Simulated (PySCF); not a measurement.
# C₈H₉N: a tour of settings

Which settings matter for C₈H₉N (`[H]/N=C/c1ccccc1C`), and how do bad ones show?

The runs use PySCF 2.14.0, with density-fitted response routines of our own; the level of theory stands in each step. All values are computed, except where a source is named. Atoms are numbered from 0 throughout.

1 further run of the same task is left out (set aside as unsound or not needed).

### Step 1. The starting structure

18 atoms, charge 0, multiplicity 1; geometry from: GFN2-xTB.

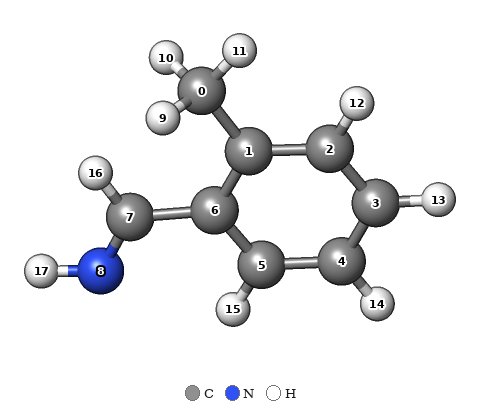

The starting geometry (carbon grey, nitrogen blue, hydrogen white), atoms numbered; sticks join atoms by distance.

### Step 2. NMR shieldings: WP04/def2-SVP

What the job is given:

```
{"job": {"kind": "nmr", "xc": "WP04", "basis": "def2-SVP", "pop": false}, "charge": 0, "multiplicity": 1}
C     -0.069348     2.163192     0.205166
C     -0.417770     0.707647     0.097664
C     -1.749252     0.318807     0.165175
C     -2.120529    -1.010873     0.071125
C     -1.152134    -1.988349    -0.094426
C      0.175702    -1.623235    -0.164182
C      0.560333    -0.284352    -0.070201
C      1.982011     0.037755    -0.151615
N      2.841144    -0.874924    -0.304001
H      0.443489     2.506617    -0.692786
H      0.581524     2.344734     1.059977
H     -0.969830     2.759874     0.331358
H     -2.512335     1.073989     0.293710
H     -3.165055    -1.281671     0.127016
H     -1.435246    -3.027576    -0.168909
H      0.954778    -2.357700    -0.293229
H      2.236945     1.101726    -0.072648
H      3.806815    -0.559344    -0.350851
```

Method: GIAO WP04/def2-SVP NMR shielding, non-relativistic, gas phase.

On the command line:

```console
$ OMP_NUM_THREADS=1 python probes_run.py task.json out
```

This one command runs all jobs of the session in turn.

Output:

```text
coarse grid: 15336 points
cycle   1  E = -373.4798143784  dE =  1.240e+00  |g| = 7.204e-01  |ddm| = 5.690e+00
cycle   2  E = -373.3257914069  dE =  1.540e-01  |g| = 1.077e+00  |ddm| = 2.449e+00
cycle   3  E = -373.5962636763  dE = -2.705e-01  |g| = 2.994e-01  |ddm| = 1.688e+00
cycle   4  E = -373.6192235359  dE = -2.296e-02  |g| = 3.831e-02  |ddm| = 3.773e-01
cycle   5  E = -373.6194574819  dE = -2.339e-04  |g| = 2.311e-02  |ddm| = 8.442e-02
cycle   6  E = -373.6195933720  dE = -1.359e-04  |g| = 7.726e-03  |ddm| = 3.328e-02
cycle   7  E = -373.6196095197  dE = -1.615e-05  |g| = 2.102e-03  |ddm| = 1.041e-02
cycle   8  E = -373.6196107274  dE = -1.208e-06  |g| = 3.217e-04  |ddm| = 2.800e-03
final grid: 149008 points
cycle   9  E = -373.6966260635  dE = -8.154e-05  |g| = 7.990e-03  |ddm| = 9.235e-02
cycle  10  E = -373.6966202260  dE =  5.837e-06  |g| = 9.569e-03  |ddm| = 2.242e-02
cycle  11  E = -373.6966427848  dE = -2.256e-05  |g| = 2.174e-03  |ddm| = 1.223e-02
cycle  12  E = -373.6966439002  dE = -1.115e-06  |g| = 3.734e-04  |ddm| = 2.664e-03
cycle  13  E = -373.6966439246  dE = -2.444e-08  |g| = 1.870e-04  |ddm| = 6.086e-04
cycle  14  E = -373.6966439335  dE = -8.835e-09  |g| = 5.858e-05  |ddm| = 2.627e-04
cycle  15  E = -373.6966439343  dE = -8.910e-10  |g| = 1.983e-05  |ddm| = 8.475e-05
converged SCF energy = -373.6966439343

GIAO shielding tensors (ppm)
atom      isotropic    diamagn.    paramagn.     s11        s22        s33       span
  0 C      165.316     251.737     -86.421    152.804    162.269    180.875     28.071
  1 C       51.095     257.745    -206.650    -33.677     14.655    172.308    205.985
  2 C       61.744     252.853    -191.109    -32.227     57.484    159.974    192.201
  3 C       60.703     251.938    -191.236    -39.483     45.295    176.296    215.779
  4 C       65.520     252.442    -186.922    -30.970     49.732    177.799    208.769
  5 C       62.345     252.573    -190.228    -35.761     37.700    185.097    220.859
  6 C       54.625     255.332    -200.707    -27.501     24.370    167.006    194.507
  7 C       31.206     259.631    -228.425    -66.702     28.239    132.080    198.782
  8 N      -55.398     311.731    -367.128   -373.867    -37.723    245.397    619.264
  9 H       29.479      31.491      -2.012     25.042     28.608     34.787      9.745
 10 H       29.479      31.496      -2.017     25.038     28.614     34.785      9.747
 11 H       30.032      30.297      -0.264     25.391     30.076     34.630      9.238
 12 H       25.150      33.852      -8.702     21.778     24.055     29.617      7.840
 13 H       24.989      30.491      -5.502     22.079     24.577     28.311      6.232
 14 H       25.010      30.901      -5.891     21.781     25.059     28.190      6.409
 15 H       23.468      34.538     -11.070     18.923     23.512     27.970      9.048
 16 H       23.377      35.056     -11.679     19.615     21.224     29.293      9.678
 17 H       21.528      27.575      -6.047     13.075     25.298     26.209     13.135
```

It took 76 s on 1 thread, shared host.

Shifts follow as δ = σ(reference) − σ, with reference shieldings (ppm) from runs at the same level and on the same kind of geometry: 1H TMS 32.03, 13C TMS 186.4, 15N NH3 256.8. The references are single molecules in the gas phase, so shifts against H2O, NH3, PH3, H3PO4 or CFCl3 are not on the usual liquid scales and can be off by tens of ppm. Atoms listed in one row are averaged.

| atoms | environment | σ (ppm) | δ (ppm) |
| --- | --- | --- | --- |
| C7 | carbon bonded to C, N, H | 31.2 | 155.2 |
| C1 | carbon bonded to 3 C | 51.1 | 135.3 |
| C6 | carbon bonded to 3 C | 54.6 | 131.7 |
| C3 | carbon bonded to 2 C, H | 60.7 | 125.7 |
| C2 | carbon bonded to 2 C, H | 61.7 | 124.6 |
| C5 | carbon bonded to 2 C, H | 62.3 | 124.0 |
| C4 | carbon bonded to 2 C, H | 65.5 | 120.9 |
| C0 | carbon bonded to C, 3 H | 165.3 | 21.1 |
| H17 | hydrogen on a nitrogen bonded to C | 21.53 | 10.51 |
| H16 | hydrogen on a carbon bonded to C, N | 23.38 | 8.66 |
| H15 | hydrogen on a carbon bonded to 2 C | 23.47 | 8.57 |
| H13 | hydrogen on a carbon bonded to 2 C | 24.99 | 7.04 |
| H14 | hydrogen on a carbon bonded to 2 C | 25.01 | 7.02 |
| H12 | hydrogen on a carbon bonded to 2 C | 25.15 | 6.88 |
| H9, H10, H11 | hydrogen on a carbon bonded to C | 29.66 | 2.37 |
| N8 | nitrogen bonded to C, H | -55.4 | 312.2 |

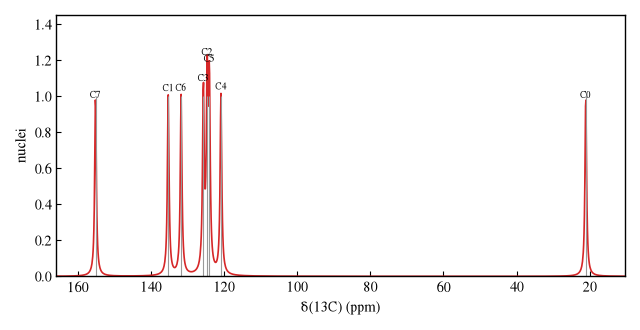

13C lines at the computed shifts, without couplings. Lines are broadened to a width of 0.54 ppm (Lorentzian).

Ring of atoms C1, C2, C3, C4, C5, C6: NICS(0) -7.9, NICS(1) -9.9, NICS(1)zz -25.2 ppm (means of both faces).

### Step 3. Indirect couplings: PBE0/STO-3G

Settings changed since step 2:

```diff
@@ -1,2 +1,2 @@
-{"job": {"kind": "nmr", "xc": "WP04", "basis": "def2-SVP", "pop": false}, "charge": 0, "multiplicity": 1}
+{"job": {"kind": "j", "xc": "PBE0", "basis": "STO-3G"}, "charge": 0, "multiplicity": 1}
 C     -0.069348     2.163192     0.205166
```

Method: PBE0/STO-3G indirect spin-spin coupling, non-relativistic, gas phase.

Output:

```text
coarse grid: 15336 points
cycle   1  E = -360.0762446712  dE =  1.801e+00  |g| = 4.162e-01  |ddm| = 5.904e+00
cycle   2  E = -359.9995052505  dE =  7.674e-02  |g| = 6.755e-01  |ddm| = 1.301e+00
cycle   3  E = -360.1343208015  dE = -1.348e-01  |g| = 5.690e-02  |ddm| = 8.182e-01
cycle   4  E = -360.1352896293  dE = -9.688e-04  |g| = 2.341e-02  |ddm| = 1.070e-01
cycle   5  E = -360.1354353173  dE = -1.457e-04  |g| = 1.073e-02  |ddm| = 4.294e-02
cycle   6  E = -360.1354750773  dE = -3.976e-05  |g| = 1.237e-03  |ddm| = 1.555e-02
cycle   7  E = -360.1354755084  dE = -4.311e-07  |g| = 3.505e-04  |ddm| = 1.710e-03
final grid: 149008 points
cycle   8  E = -360.1057166166  dE = -1.410e-05  |g| = 3.046e-03  |ddm| = 1.541e-02
cycle   9  E = -360.1057181399  dE = -1.523e-06  |g| = 2.391e-03  |ddm| = 7.673e-03
cycle  10  E = -360.1057196599  dE = -1.520e-06  |g| = 9.273e-04  |ddm| = 3.623e-03
cycle  11  E = -360.1057199157  dE = -2.557e-07  |g| = 1.009e-04  |ddm| = 1.145e-03
cycle  12  E = -360.1057199185  dE = -2.877e-09  |g| = 2.575e-05  |ddm| = 1.429e-04
cycle  13  E = -360.1057199187  dE = -1.611e-10  |g| = 1.395e-05  |ddm| = 5.139e-05
converged SCF energy = -360.1057199187

Indirect spin-spin couplings (Hz)
  i      j    bonds     total        FC       PSO       DSO        SD
  0 C    9 H    1    104.628   103.902    -0.079     0.805         -
  0 C   10 H    1    104.648   103.921    -0.079     0.805         -
  0 C   11 H    1    105.609   104.923    -0.097     0.783         -
  0 C   12 H    3      2.506     2.532    -0.100     0.073         -
  0 C   13 H    4     -0.334    -0.083     0.043    -0.294         -
  0 C   14 H    5      0.263     0.531     0.050    -0.318         -
  0 C   16 H    4     -0.205    -0.550    -0.049     0.393         -
  1 C    9 H    2     -7.339    -7.354    -0.000     0.015         -
  1 C   10 H    2     -7.330    -7.344    -0.000     0.014         -
  1 C   11 H    2     -4.733    -4.539    -0.180    -0.014         -
  1 C   12 H    2     -4.342    -3.052    -1.113    -0.177         -
  1 C   13 H    3      5.573     6.042    -0.033    -0.436         -
  1 C   14 H    4     -2.860    -2.537     0.060    -0.383         -
  1 C   15 H    3      5.127     5.584    -0.041    -0.416         -
  1 C   16 H    3      1.356     1.364    -0.200     0.192         -
  1 C   17 H    4     -0.748    -0.486     0.057    -0.318         -
  2 C    9 H    3      4.049     4.345    -0.030    -0.266         -
  2 C   10 H    3      4.050     4.345    -0.029    -0.266         -
  2 C   11 H    3      2.516     2.540    -0.227     0.203         -
  2 C   12 H    1    129.072   128.327    -0.388     1.132         -
  2 C   13 H    2     -4.187    -2.811    -1.085    -0.290         -
  2 C   14 H    3      5.187     5.720    -0.047    -0.485         -
  2 C   15 H    4     -2.769    -2.424     0.062    -0.406         -
  2 C   16 H    4     -0.838    -0.638     0.032    -0.232         -
  2 C   17 H    5      0.956     1.235     0.015    -0.294         -
  3 C    9 H    4     -2.118    -1.853     0.008    -0.272         -
  3 C   10 H    4     -2.112    -1.848     0.008    -0.272         -
  3 C   11 H    4     -0.432    -0.247     0.019    -0.204         -
  3 C   12 H    2     -4.424    -3.054    -1.091    -0.279         -
  3 C   13 H    1    130.068   129.440    -0.421     1.049         -
  3 C   14 H    2     -4.211    -2.842    -1.054    -0.316         -
  3 C   15 H    3      5.657     6.178    -0.047    -0.474         -
  3 C   16 H    5      0.339     0.599     0.001    -0.262         -
  3 C   17 H    6     -1.251    -0.947    -0.021    -0.283         -
  4 C    9 H    5      1.963     2.203    -0.001    -0.238         -
  4 C   10 H    5      1.958     2.198    -0.001    -0.238         -
  4 C   12 H    3      5.368     5.902    -0.050    -0.484         -
  4 C   13 H    2     -4.354    -2.990    -1.049    -0.314         -
  4 C   14 H    1    130.832   130.138    -0.366     1.059         -
  4 C   15 H    2     -4.216    -2.855    -1.076    -0.284         -
  4 C   16 H    4     -0.281     0.016     0.025    -0.323         -
  4 C   17 H    5      0.495     0.791     0.024    -0.321         -
  5 C    9 H    4     -2.210    -2.006     0.019    -0.223         -
  5 C   10 H    4     -2.206    -2.002     0.019    -0.223         -
  5 C   11 H    4     -0.244     0.045     0.019    -0.308         -
  5 C   12 H    4     -2.729    -2.377     0.059    -0.411         -
  5 C   13 H    3      5.403     5.922    -0.038    -0.481         -
  5 C   14 H    2     -4.045    -2.642    -1.115    -0.288         -
  5 C   15 H    1    131.313   130.600    -0.470     1.182         -
  5 C   16 H    3      3.149     3.497     0.061    -0.408         -
  5 C   17 H    4     -1.297    -1.085     0.179    -0.390         -
  6 C    9 H    3      3.010     3.094    -0.151     0.067         -
  6 C   10 H    3      3.008     3.092    -0.151     0.067         -
  6 C   11 H    3      3.590     3.926     0.023    -0.359         -
  6 C   12 H    3      5.281     5.727    -0.030    -0.416         -
  6 C   13 H    4     -2.966    -2.662     0.067    -0.370         -
  6 C   14 H    3      5.438     5.893    -0.034    -0.420         -
  6 C   15 H    2     -4.246    -3.027    -1.124    -0.095         -
  6 C   16 H    2      2.926     3.304    -0.368    -0.011         -
  6 C   17 H    3     11.458    12.054    -0.059    -0.536         -
  7 C    9 H    4     -0.942    -1.174    -0.022     0.254         -
  7 C   10 H    4     -0.939    -1.172    -0.022     0.255         -
  7 C   12 H    4     -0.218     0.002     0.062    -0.281         -
  7 C   13 H    5      0.866     1.118     0.045    -0.297         -
  7 C   14 H    4     -0.608    -0.355     0.035    -0.288         -
  7 C   15 H    3      3.133     3.356    -0.310     0.088         -
  7 C   16 H    1    121.674   120.987    -0.528     1.214         -
  7 C   17 H    2     -9.587    -6.171    -2.782    -0.634         -
  8 N    9 H    5     -0.241    -0.386     0.085     0.059         -
  8 N   10 H    5     -0.240    -0.385     0.085     0.059         -
  8 N   12 H    5     -0.256    -0.396     0.023     0.117         -
  8 N   13 H    6      0.479     0.367     0.010     0.102         -
  8 N   14 H    5     -0.190    -0.226    -0.035     0.071         -
  8 N   15 H    4      0.391     0.672    -0.125    -0.156         -
  8 N   16 H    2      2.937     1.236     1.485     0.216         -
  8 N   17 H    1    -12.188   -13.406     1.636    -0.418         -
  9 H   10 H    2    -16.200   -14.489     0.550    -2.261         -
  9 H   11 H    2    -14.550   -12.761     0.537    -2.326         -
  9 H   12 H    4     -2.200    -1.407     0.155    -0.949         -
  9 H   14 H    6     -1.927    -1.019     0.199    -1.107         -
  9 H   15 H    5     -0.150     0.667     0.193    -1.011         -
  9 H   16 H    5      1.782     0.019    -0.440     2.202         -
  9 H   17 H    6     -0.865    -0.470     0.012    -0.407         -
 10 H   11 H    2    -14.554   -12.767     0.537    -2.324         -
 10 H   12 H    4     -2.200    -1.404     0.156    -0.952         -
 10 H   14 H    6     -1.924    -1.016     0.199    -1.107         -
 10 H   15 H    5     -0.151     0.666     0.193    -1.011         -
 10 H   16 H    5      1.787     0.020    -0.440     2.207         -
 10 H   17 H    6     -0.864    -0.469     0.012    -0.408         -
 11 H   12 H    4      1.264    -0.332    -0.485     2.080         -
 11 H   13 H    5     -0.406     0.189     0.129    -0.723         -
 11 H   14 H    6     -1.023    -0.098     0.204    -1.128         -
 11 H   15 H    5     -0.598     0.503     0.256    -1.356         -
 11 H   16 H    5     -1.144    -0.424     0.225    -0.945         -
 11 H   17 H    6     -0.863     0.018     0.158    -1.040         -
 12 H   13 H    3      5.331     5.856    -0.268    -0.257         -
 12 H   14 H    4     -0.997     0.565     0.249    -1.812         -
 12 H   15 H    5     -0.451     1.050     0.299    -1.800         -
 12 H   16 H    5     -0.634     0.115     0.200    -0.948         -
 12 H   17 H    6     -0.965    -0.028     0.158    -1.095         -
 13 H   14 H    3      4.981     5.604    -0.218    -0.404         -
 13 H   15 H    4     -0.940     0.607     0.242    -1.789         -
 13 H   16 H    6     -1.222    -0.277     0.212    -1.157         -
 13 H   17 H    7     -0.458     0.468     0.149    -1.075         -
 14 H   15 H    3      5.305     5.844    -0.257    -0.282         -
 14 H   16 H    5     -0.252     0.846     0.233    -1.331         -
 14 H   17 H    6     -1.201    -0.273     0.156    -1.084         -
 15 H   16 H    4     -1.776    -0.294     0.238    -1.720         -
 15 H   17 H    5     -0.845     0.486     0.081    -1.412         -
 16 H   17 H    3     13.353    14.630    -0.826    -0.451         -
```

Wall time 24 s (1 thread, shared host).

The basis is not made for couplings: without tight functions at the nuclei these values are rough.

Couplings of 1 Hz or more, nine at most for each number of bonds, with means over like pairs (isotopes 13C, 1H, 15N):

| pair | bonds | J (Hz) | Fermi contact (Hz) | dihedral (°) |
| --- | --- | --- | --- | --- |
| C5–H15 | 1 | 131.3 | 130.6 | – |
| C4–H14 | 1 | 130.8 | 130.1 | – |
| C3–H13 | 1 | 130.1 | 129.4 | – |
| C2–H12 | 1 | 129.1 | 128.3 | – |
| C7–H16 | 1 | 121.7 | 121.0 | – |
| C0–H9 | 1 | 105.0 | 104.2 | – |
| N8–H17 | 1 | -12.2 | -13.4 | – |
| H9–H10 | 2 | -15.1 | -13.3 | – |
| C7–H17 | 2 | -9.6 | -6.2 | – |
| C1–H9 | 2 | -6.5 | -6.4 | – |
| C3–H12 | 2 | -4.4 | -3.1 | – |
| C4–H13 | 2 | -4.4 | -3.0 | – |
| C1–H12 | 2 | -4.3 | -3.1 | – |
| C6–H15 | 2 | -4.2 | -3.0 | – |
| C4–H15 | 2 | -4.2 | -2.9 | – |
| C3–H14 | 2 | -4.2 | -2.8 | – |
| H16–H17 | 3 | 13.4 | 14.6 | 0 |
| C6–H17 | 3 | 11.5 | 12.1 | 180 |
| C3–H15 | 3 | 5.7 | 6.2 | -180 |
| C1–H13 | 3 | 5.6 | 6.0 | -180 |
| C6–H14 | 3 | 5.4 | 5.9 | 180 |
| C5–H13 | 3 | 5.4 | 5.9 | 180 |
| C4–H12 | 3 | 5.4 | 5.9 | 180 |
| H12–H13 | 3 | 5.3 | 5.9 | 0 |
| H14–H15 | 3 | 5.3 | 5.8 | 0 |
| C6–H13 | 4 | -3.0 | -2.7 | – |
| C1–H14 | 4 | -2.9 | -2.5 | – |
| C2–H15 | 4 | -2.8 | -2.4 | – |
| C5–H12 | 4 | -2.7 | -2.4 | – |
| H15–H16 | 4 | -1.8 | -0.3 | – |
| C3–H9 | 4 | -1.6 | -1.3 | – |
| C5–H9 | 4 | -1.6 | -1.3 | – |
| C5–H17 | 4 | -1.3 | -1.1 | – |
| H9–H12 | 4 | -1.0 | -1.0 | – |

The spin-dipole term was not solved, so all couplings lack that part.

The response was solved for the nuclei of H alone, so couplings that need other nuclei can be missing.

Quadrupole couplings from the field gradients of the same density:

| atom | isotope | eQq/h (MHz) | η |
| --- | --- | --- | --- |
| N8 | 14N | -4.909 | 0.52 |

[end of part 1 of 2]
